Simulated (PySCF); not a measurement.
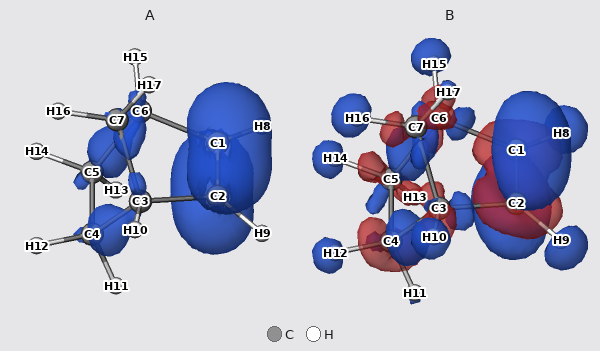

Figure 1: C₇H₁₀, SMILES `C1=CC2CCC1C2`. The Fukui function f⁻ from two separate SCF calculations and the density of the HOMO, at ±0.03 e/Å³ (blue positive, red negative).

Level of theory: B3LYP/6-31G* (PySCF), at a geometry from GFN2-xTB. No frequency check shows the geometry to be a minimum.

Cartesian coordinates (Å):

```
C1       1.2563    0.6631   -0.5097
C2       1.2563   -0.6631   -0.5098
C3       0.0838   -1.1150    0.3223
C4      -1.1726   -0.7699   -0.5123
C5      -1.1726    0.7700   -0.5122
C6       0.0839    1.1150    0.3224
C7       0.0420   -0.0001    1.3721
H8       1.9051    1.3300   -1.0478
H9       1.9051   -1.3300   -1.0479
H10      0.1164   -2.1413    0.6804
H11     -1.1095   -1.1861   -1.5169
H12     -2.0664   -1.1678   -0.0323
H13     -1.1095    1.1863   -1.5168
H14     -2.0664    1.1678   -0.0322
H15      0.1164    2.1412    0.6805
H16     -0.8670   -0.0001    1.9717
H17      0.9139   -0.0000    2.0248
```

### Which panel is which, and how good is the frozen-orbital picture?

B is f⁻ (it has negative regions), A the HOMO density. The HOMO lies on C1 and C2 (34 % each); f⁻ (Hirshfeld-condensed) is largest on C1 and C2 (0.19 each); the vertical ionisation energy is 8.64 eV. Relaxation shifts 35 % of the electron between atoms. The orbital energy is −6.30 eV.

Cost of the run: 3 min on 1 thread of Intel(R) Xeon(R) 6975P-C (Granite Rapids), on a shared host, peak memory 0.77 GiB.
